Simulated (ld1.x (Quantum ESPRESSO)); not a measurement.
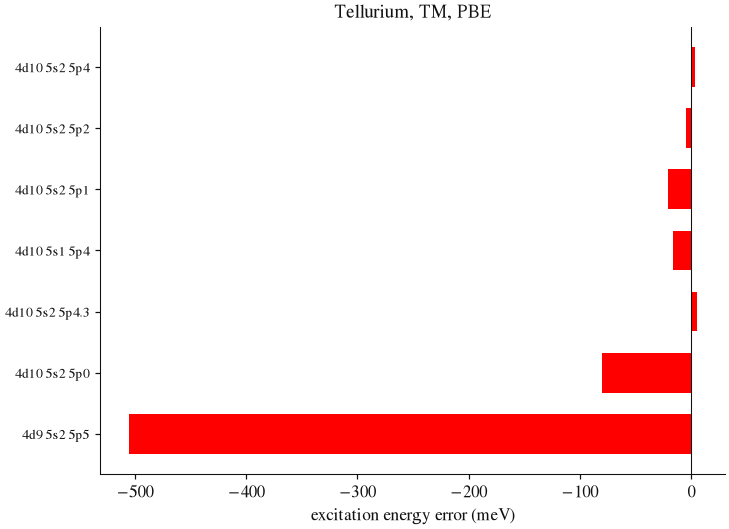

Fig. 1: Errors, all-electron minus pseudo, of the energies of valence configurations relative to the unpolarised reference 4d10 5s2 5p3.

- Worst configuration: 4d9 5s2 5p5 (neutral): the error is -506 meV on an all-electron energy of +28.53 eV relative to the reference, or 1.8 %.
- Errors in meV: 4d10 5s2 5p4: +3.8; 4d10 5s2 5p2: -4.5; 4d10 5s2 5p1: -21; 4d10 5s1 5p4: -16; 4d10 5s2 5p4.3: +5.1; 4d10 5s2 5p0: -80; 4d9 5s2 5p5: -506.
- Configurations within 10 meV and within 50 meV: 3 and 5 of 7. The potential isn't sound: its ghost test gives ghost state below the valence levels: s at -95.6 eV.

# Pseudopotential generation: Te (part 1 of 2)

System: tellurium (Te, Z = 52), core [Kr], reference valence 4d10 5s2 5p3 (an ion of charge +1), valence charge 16.
Method: TM potential, PBE, scalar-relativistic, made with ld1.x (Quantum ESPRESSO) 7.5.

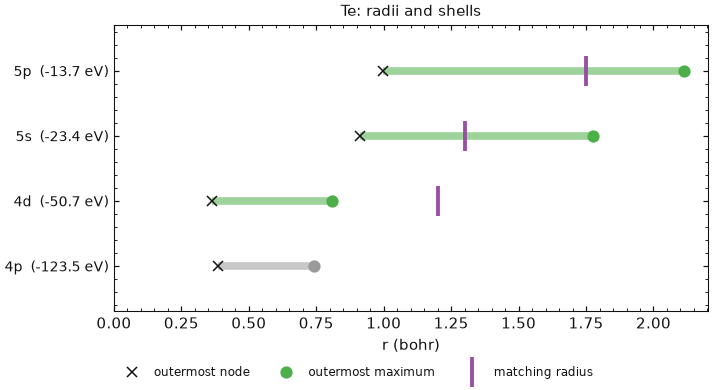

Fig. 2: Outer shells of the all-electron reference atom: each bar runs from the outermost node (or the nucleus) to the outermost maximum of u(r); the tick is the radius chosen for the pseudo-wave. Shells without a tick have no pseudo-wave of their own. Levels, nodes and maxima are from ld1.x, scalar-relativistic.

- Radii against the shells: 4d: 1.20 bohr, outside the maximum; 5s: 1.30 bohr, between node and maximum; 5p: 1.75 bohr, between node and maximum.

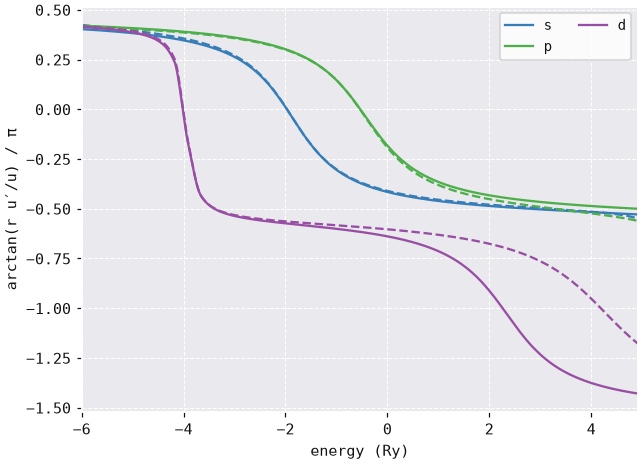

Fig. 3: Unwrapped phase arctan(r u′/u) in units of π against energy, all-electron (solid) and pseudo (dashed); the pseudo phase is matched to the all-electron one at the reference energy. Here u = r R(r).

- Poles, where the radial function vanishes at the test radius: s: all-electron at 2.8 Ry, pseudo at 3.2 Ry; p: all-electron at 4.9 Ry, pseudo at 3.3 Ry; d: all-electron at -3.4 Ry, pseudo at -3.4 Ry.
- Range over which the phases agree within 0.05 rad: s: between about -5.5 and 4.8 Ry; p: up to about 1.0 Ry; d: between about -4.0 and -1.2 Ry.

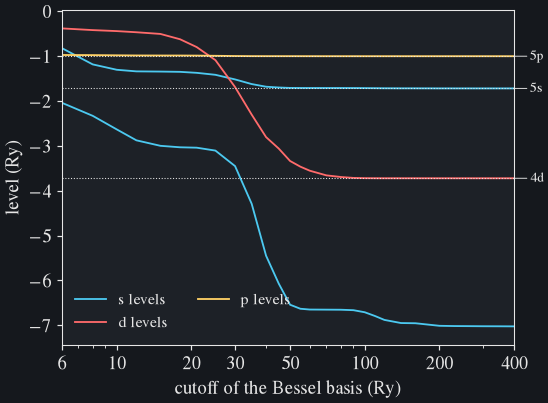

Fig. 4: The pseudo-atom Hamiltonian at the reference potential is diagonalised in spherical Bessel functions (20 bohr box) up to the cutoff. Curves: the lowest levels of each channel that holds a bound state. Dotted lines: the all-electron valence levels.

- Ghost states: ghost state below the valence levels: s at -95.6 eV. A ghost is a state of the pseudo-atom that lies below a valence level of its channel, or is bound in a channel without one, and matches no all-electron valence level; bound levels above the valence ones can be real empty states. In Ry: s -7.02.
- Onset of the ghost: the lowest s curve lies clearly below the lowest valence level of its channel already at the lowest cutoff, 6 Ry, and ends at -7.02 Ry.
- All-electron valence levels: 5s: -1.72 Ry; 4d: -3.7 Ry; 5p: -1.01 Ry.

These pictures come from the run below.

## Input
```
 &input
   title='Te', zed=52., rel=1, dft='PBE', iswitch=3,
   config='[Kr] 4d10 5s2 5p3',
   nld=3, rlderiv=1.90, eminld=-6.0, emaxld=5.0, deld=0.02
 /
 &inputp
   pseudotype=2, tm=.true., lloc=1,
   nlcc=.true., new_core_ps=.true., rcore=0.65,
   file_pseudopw='Te.UPF', file_wfcaegen='ae.wfc', file_wfcncgen='nc.wfc', file_beta='beta', file_chi='chi'
 /
3
5S  1  0   2.00   0.00  1.30  1.30  0.0
4D  3  2  10.00   0.00  1.20  1.20  0.0
5P  2  1   3.00   0.00  1.75  1.75  0.0
 &test
   configts(1)='4d10 5s2 5p3'
 /
```

## Input of the test run
```
 &input
   title='Te', zed=52., rel=1, dft='PBE', iswitch=2,
   config='[Kr] 4d10 5s2 5p3'
 /
 &test
   file_pseudo='Te.UPF', nconf=8,
   configts(1)='4d10 5s2 5p3',
   configts(2)='4d10 5s2 5p4',
   configts(3)='4d10 5s2 5p2',
   configts(4)='4d10 5s2 5p1',
   configts(5)='4d10 5s1 5p4',
   configts(6)='4d10 5s2 5p4.3',
   configts(7)='4d10 5s2 5p0',
   configts(8)='4d9 5s2 5p5'
 /
```

Launched with:
```bash
ld1.x < Te.in > Te.out
```

## Output
```
     Program LD1 v.7.5
     --------------------------- All-electron run ----------------------------

     Te
     scalar relativistic calculation

     atomic number is 52.00
     dft =PBE   lsd =0 sic =0 latt =0  beta=0.20 tr2=1.0E-14
     Exchange-correlation= PBE
                           (   1   4   3   4   0   0   0)
     mesh =1245 r(mesh) =  99.36066 a.u. xmin = -7.00 dx = 0.01250
     1 Ry =  13.60569312 eV, c = 137.03599908

     n l     nl                  e(Ry)          e(Ha)          e(eV)
     1 0     1S 1( 2.00)     -2325.3839     -1162.6919    -31638.4591
     2 0     2S 1( 2.00)      -357.1633      -178.5816     -4859.4538
     2 1     2P 1( 6.00)      -320.6826      -160.3413     -4363.1094
     3 0     3S 1( 2.00)       -71.6120       -35.8060      -974.3303
     3 1     3P 1( 6.00)       -59.7547       -29.8774      -813.0047
     4 0     4S 1( 2.00)       -12.7477        -6.3738      -173.4413
     4 1     4P 1( 6.00)        -9.0740        -4.5370      -123.4586
     3 2     3D 1(10.00)       -41.8315       -20.9157      -569.1459
     4 2     4D 1(10.00)        -3.7247        -1.8623       -50.6768
     5 0     5S 1( 2.00)        -1.7230        -0.8615       -23.4427
     5 1     5P 1( 3.00)        -1.0056        -0.5028       -13.6825

     final scf error:  4.4E-15 reached in  23 iterations

     Etot =  -13588.254684 Ry,   -6794.127342 Ha, -184877.623306 eV

     Ekin =   14237.474408 Ry,    7118.737204 Ha,  193710.707636 eV
     Encl =  -32837.559561 Ry,  -16418.779781 Ha, -446777.758296 eV
     Eh   =    5362.341150 Ry,    2681.170575 Ha,   72958.368114 eV
     Exc  =    -350.510681 Ry,    -175.255340 Ha,   -4768.940760 eV

     normalization and overlap integrals

     s(1S/1S) =  1.000000  <r> =   0.0278  <r2> =    0.0010  r(max) =   0.0178
     s(2S/2S) =  1.000000  <r> =   0.1198  <r2> =    0.0169  r(max) =   0.1014
     s(2P/2P) =  1.000000  <r> =   0.1048  <r2> =    0.0134  r(max) =   0.0810
     s(3S/3S) =  1.000000  <r> =   0.3221  <r2> =    0.1186  r(max) =   0.2934
     s(3P/3P) =  1.000000  <r> =   0.3202  <r2> =    0.1189  r(max) =   0.2861
     s(4S/4S) =  1.000000  <r> =   0.7646  <r2> =    0.6607  r(max) =   0.7038
     s(4P/4P) =  1.000000  <r> =   0.8210  <r2> =    0.7686  r(max) =   0.7399
     s(3D/3D) =  1.000000  <r> =   0.2968  <r2> =    0.1043  r(max) =   0.2372
     s(4D/4D) =  1.000000  <r> =   0.9704  <r2> =    1.1066  r(max) =   0.8076
     s(5S/5S) =  1.000000  <r> =   2.0317  <r2> =    4.6626  r(max) =   1.7749
     s(5P/5P) =  1.000000  <r> =   2.4821  <r2> =    7.0276  r(max) =   2.1144

     ------------------------ End of All-electron run ------------------------

     --------------------- Generating NC pseudopotential ---------------------

      Generating local pot.: lloc=1, matching radius rcloc =   1.7500

      Computing core charge for nlcc:

       r > 0.65 : true rho core
      Core charge pseudized with two Bessel functions
      Integrated core pseudo-charge :  12.45

      Wfc   5S  rcut= 1.315  Using Troullier-Martins method

      Wfc   4D  rcut= 1.190  Using Troullier-Martins method

     ------------------- End of pseudopotential generation -------------------

     --------------------------- All-electron run ----------------------------

     Te
     scalar relativistic calculation

     atomic number is 52.00
     dft =PBE   lsd =0 sic =0 latt =0  beta=0.20 tr2=1.0E-14
     Exchange-correlation= PBE
                           (   1   4   3   4   0   0   0)
     mesh =1245 r(mesh) =  99.36066 a.u. xmin = -7.00 dx = 0.01250
     1 Ry =  13.60569312 eV, c = 137.03599908

     n l     nl                  e(Ry)          e(Ha)          e(eV)
     1 0     1S 1( 2.00)     -2325.3839     -1162.6919    -31638.4591
     2 0     2S 1( 2.00)      -357.1633      -178.5816     -4859.4538
     2 1     2P 1( 6.00)      -320.6826      -160.3413     -4363.1094
     3 0     3S 1( 2.00)       -71.6120       -35.8060      -974.3303
     3 1     3P 1( 6.00)       -59.7547       -29.8774      -813.0047
     4 0     4S 1( 2.00)       -12.7477        -6.3738      -173.4413
     4 1     4P 1( 6.00)        -9.0740        -4.5370      -123.4586
     3 2     3D 1(10.00)       -41.8315       -20.9157      -569.1459
     4 2     4D 1(10.00)        -3.7247        -1.8623       -50.6768
     5 0     5S 1( 2.00)        -1.7230        -0.8615       -23.4427
     5 1     5P 1( 3.00)        -1.0056        -0.5028       -13.6825

     final scf error:  4.4E-15 reached in  23 iterations

     Etot =  -13588.254684 Ry,   -6794.127342 Ha, -184877.623306 eV

     Ekin =   14237.474408 Ry,    7118.737204 Ha,  193710.707636 eV
     Encl =  -32837.559561 Ry,  -16418.779781 Ha, -446777.758296 eV
     Eh   =    5362.341150 Ry,    2681.170575 Ha,   72958.368114 eV
     Exc  =    -350.510681 Ry,    -175.255340 Ha,   -4768.940760 eV

     normalization and overlap integrals

     s(1S/1S) =  1.000000  <r> =   0.0278  <r2> =    0.0010  r(max) =   0.0178
     s(2S/2S) =  1.000000  <r> =   0.1198  <r2> =    0.0169  r(max) =   0.1014
     s(2P/2P) =  1.000000  <r> =   0.1048  <r2> =    0.0134  r(max) =   0.0810
     s(3S/3S) =  1.000000  <r> =   0.3221  <r2> =    0.1186  r(max) =   0.2934
     s(3P/3P) =  1.000000  <r> =   0.3202  <r2> =    0.1189  r(max) =   0.2861
     s(4S/4S) =  1.000000  <r> =   0.7646  <r2> =    0.6607  r(max) =   0.7038
     s(4P/4P) =  1.000000  <r> =   0.8210  <r2> =    0.7686  r(max) =   0.7399
     s(3D/3D) =  1.000000  <r> =   0.2968  <r2> =    0.1043  r(max) =   0.2372
     s(4D/4D) =  1.000000  <r> =   0.9704  <r2> =    1.1066  r(max) =   0.8076
     s(5S/5S) =  1.000000  <r> =   2.0317  <r2> =    4.6626  r(max) =   1.7749
     s(5P/5P) =  1.000000  <r> =   2.4821  <r2> =    7.0276  r(max) =   2.1144

     ------------------------ End of All-electron run ------------------------

     Computing logarithmic derivative in   1.90128
     Computing logarithmic derivative in   1.90128
     Computing the partial wave expansion
     R is outside the sphere for l=    0 j= 0.00
       no projector for channel:   1
     R is outside the sphere for l=    2 j= 0.00

     ---------------------- Testing the pseudopotential ----------------------

     Te
     scalar relativistic calculation

     atomic number is 52.00   valence charge is 16.00
     dft =PBE   lsd =0 sic =0 latt =0  beta=0.20 tr2=1.0E-14
     mesh =1245 r(mesh) =  99.36066 xmin = -7.00 dx = 0.01250

     n l     nl             e AE (Ry)        e PS (Ry)    De AE-PS (Ry)
     3 2     4D   1(10.00)       -3.72467       -3.72472        0.00004
     1 0     5S   1( 2.00)       -1.72300       -1.72298       -0.00002
     2 1     5P   1( 3.00)       -1.00564       -1.00564       -0.00001

     eps = 2.5E-15  iter = 13

     Etot =  -13588.254684 Ry,   -6794.127342 Ha, -184877.623306 eV
     Etotps =  -219.947486 Ry,    -109.973743 Ha,   -2992.537998 eV

     Ekin =     129.869038 Ry,      64.934519 Ha,    1766.958283 eV
     Encl =    -313.228608 Ry,    -156.614304 Ha,   -4261.692321 eV
     Ehrt =     150.576202 Ry,      75.288101 Ha,    2048.693591 eV
     Ecxc =     -56.431775 Ry,     -28.215887 Ha,    -767.793409 eV
     (Ecc =     -29.015718 Ry,     -14.507859 Ha,    -394.778960 eV)
     Epseu=    -130.732343 Ry,     -65.366172 Ha,   -1778.704143 eV

     ---------------------- End of pseudopotential test ----------------------
```

## Output of the test run (extracts)
```
     ---------------------- Testing the pseudopotential ----------------------

     Te
     scalar relativistic calculation

     atomic number is 52.00   valence charge is 16.00
     dft =PBE   lsd =0 sic =0 latt =0  beta=0.20 tr2=1.0E-14
     mesh =1245 r(mesh) =  99.36066 xmin = -7.00 dx = 0.01250

     n l     nl             e AE (Ry)        e PS (Ry)    De AE-PS (Ry)
     3 2     4D   1(10.00)       -3.72467       -3.72472        0.00004
     1 0     5S   1( 2.00)       -1.72300       -1.72298       -0.00002
     2 1     5P   1( 3.00)       -1.00564       -1.00564       -0.00001

     eps = 1.5E-15  iter =  9

     Etot =  -13588.254684 Ry,   -6794.127342 Ha, -184877.623306 eV
     Etotps =  -219.947487 Ry,    -109.973743 Ha,   -2992.538010 eV

     Ekin =     129.869038 Ry,      64.934519 Ha,    1766.958278 eV
     Encl =    -313.228609 Ry,    -156.614304 Ha,   -4261.692326 eV
     Ehrt =     150.576202 Ry,      75.288101 Ha,    2048.693596 eV
     Ecxc =     -56.431775 Ry,     -28.215887 Ha,    -767.793409 eV
     (Ecc =     -29.015718 Ry,     -14.507859 Ha,    -394.778960 eV)
     Epseu=    -130.732344 Ry,     -65.366172 Ha,   -1778.704148 eV

     ---------------------- End of pseudopotential test ----------------------

     ---------------------- Testing the pseudopotential ----------------------

     Te
     scalar relativistic calculation

     atomic number is 52.00   valence charge is 16.00
     dft =PBE   lsd =0 sic =0 latt =0  beta=0.20 tr2=1.0E-14
     mesh =1245 r(mesh) =  99.36066 xmin = -7.00 dx = 0.01250

     n l     nl             e AE (Ry)        e PS (Ry)    De AE-PS (Ry)
     3 2     4D   1(10.00)       -3.06146       -3.06579        0.00434
     1 0     5S   1( 2.00)       -1.11044       -1.11102        0.00058
     2 1     5P   1( 4.00)       -0.43754       -0.43774        0.00020

     eps = 1.2E-15  iter = 14

     Etot =  -13588.969734 Ry,   -6794.484867 Ha, -184887.352059 eV
     Etotps =  -220.662813 Ry,    -110.331406 Ha,   -3002.270512 eV
     dEtot_ae =      -0.715050 Ry
     dEtot_ps =      -0.715326 Ry,   Delta E=       0.000276 Ry

     Ekin =     130.065950 Ry,      65.032975 Ha,    1769.637405 eV
     Encl =    -323.762922 Ry,    -161.881461 Ha,   -4405.018967 eV
     Ehrt =     160.534911 Ry,      80.267456 Ha,    2184.188735 eV
     Ecxc =     -56.941780 Ry,     -28.470890 Ha,    -774.732378 eV
     (Ecc =     -29.015718 Ry,     -14.507859 Ha,    -394.778960 eV)
     Epseu=    -130.558972 Ry,     -65.279486 Ha,   -1776.345308 eV

     ---------------------- End of pseudopotential test ----------------------

     ---------------------- Testing the pseudopotential ----------------------

     Te
     scalar relativistic calculation

     atomic number is 52.00   valence charge is 16.00
     dft =PBE   lsd =0 sic =0 latt =0  beta=0.20 tr2=1.0E-14
     mesh =1245 r(mesh) =  99.36066 xmin = -7.00 dx = 0.01250

     n l     nl             e AE (Ry)        e PS (Ry)    De AE-PS (Ry)
     3 2     4D   1(10.00)       -4.48250       -4.47757       -0.00492
     1 0     5S   1( 2.00)       -2.40445       -2.40382       -0.00063
     2 1     5P   1( 2.00)       -1.63930       -1.63941        0.00011

     eps = 8.5E-15  iter = 14

     Etot =  -13586.937253 Ry,   -6793.468626 Ha, -184859.698745 eV
     Etotps =  -218.629722 Ry,    -109.314861 Ha,   -2974.608904 eV
     dEtot_ae =       1.317431 Ry
     dEtot_ps =       1.317765 Ry,   Delta E=      -0.000334 Ry

     Ekin =     129.602219 Ry,      64.801109 Ha,    1763.328016 eV
     Encl =    -301.250681 Ry,    -150.625341 Ha,   -4098.724321 eV
     Ehrt =     139.918041 Ry,      69.959021 Ha,    1903.681931 eV
     Ecxc =     -55.850401 Ry,     -27.925201 Ha,    -759.883421 eV
     (Ecc =     -29.015718 Ry,     -14.507859 Ha,    -394.778960 eV)
     Epseu=    -131.048899 Ry,     -65.524450 Ha,   -1783.011109 eV

     ---------------------- End of pseudopotential test ----------------------

     ---------------------- Testing the pseudopotential ----------------------

     Te
     scalar relativistic calculation

     atomic number is 52.00   valence charge is 16.00
     dft =PBE   lsd =0 sic =0 latt =0  beta=0.20 tr2=1.0E-14
     mesh =1245 r(mesh) =  99.36066 xmin = -7.00 dx = 0.01250

     n l     nl             e AE (Ry)        e PS (Ry)    De AE-PS (Ry)
     3 2     4D   1(10.00)       -5.31680       -5.30822       -0.00858  !
     1 0     5S   1( 2.00)       -3.13782       -3.13727       -0.00055
     2 1     5P   1( 1.00)       -2.32305       -2.32465        0.00160

     eps = 8.9E-16  iter = 16

     Etot =  -13584.960316 Ry,   -6792.480158 Ha, -184832.801151 eV
     Etotps =  -216.651580 Ry,    -108.325790 Ha,   -2947.694915 eV
     dEtot_ae =       3.294368 Ry
     dEtot_ps =       3.295907 Ry,   Delta E=      -0.001539 Ry

     Ekin =     129.298469 Ry,      64.649235 Ha,    1759.195291 eV
     Encl =    -288.116469 Ry,    -144.058234 Ha,   -3920.024255 eV
     Ehrt =     128.918861 Ry,      64.459430 Ha,    1754.030457 eV
     Ecxc =     -55.222743 Ry,     -27.611371 Ha,    -751.343694 eV
     (Ecc =     -29.015718 Ry,     -14.507859 Ha,    -394.778960 eV)
     Epseu=    -131.529698 Ry,     -65.764849 Ha,   -1789.552714 eV

     ---------------------- End of pseudopotential test ----------------------

     ---------------------- Testing the pseudopotential ----------------------

     Te
     scalar relativistic calculation

     atomic number is 52.00   valence charge is 16.00
     dft =PBE   lsd =0 sic =0 latt =0  beta=0.20 tr2=1.0E-14
     mesh =1245 r(mesh) =  99.36066 xmin = -7.00 dx = 0.01250

     n l     nl             e AE (Ry)        e PS (Ry)    De AE-PS (Ry)
     3 2     4D   1(10.00)       -3.82493       -3.83632        0.01139  !
     1 0     5S   1( 1.00)       -1.78038       -1.78211        0.00173
     2 1     5P   1( 4.00)       -1.05093       -1.05039       -0.00054

     eps = 2.9E-15  iter = 13

     Etot =  -13587.531278 Ry,   -6793.765639 Ha, -184867.780870 eV
     Etotps =  -219.222915 Ry,    -109.611458 Ha,   -2982.679710 eV
     dEtot_ae =       0.723406 Ry
     dEtot_ps =       0.724572 Ry,   Delta E=      -0.001166 Ry

     Ekin =     130.237336 Ry,      65.118668 Ha,    1771.969223 eV
     Encl =    -311.635045 Ry,    -155.817523 Ha,   -4240.010792 eV
     Ehrt =     149.190562 Ry,      74.595281 Ha,    2029.841004 eV
     Ecxc =     -56.268585 Ry,     -28.134292 Ha,    -765.573096 eV
     (Ecc =     -29.015718 Ry,     -14.507859 Ha,    -394.778960 eV)
     Epseu=    -130.747183 Ry,     -65.373592 Ha,   -1778.906049 eV

     ---------------------- End of pseudopotential test ----------------------
```

(Continued in part 2.) Outcome of the run: generated, with a ghost state.

Time and hardware: the calculation behind this took 1.9 s of wall time on one thread (processor not recorded).
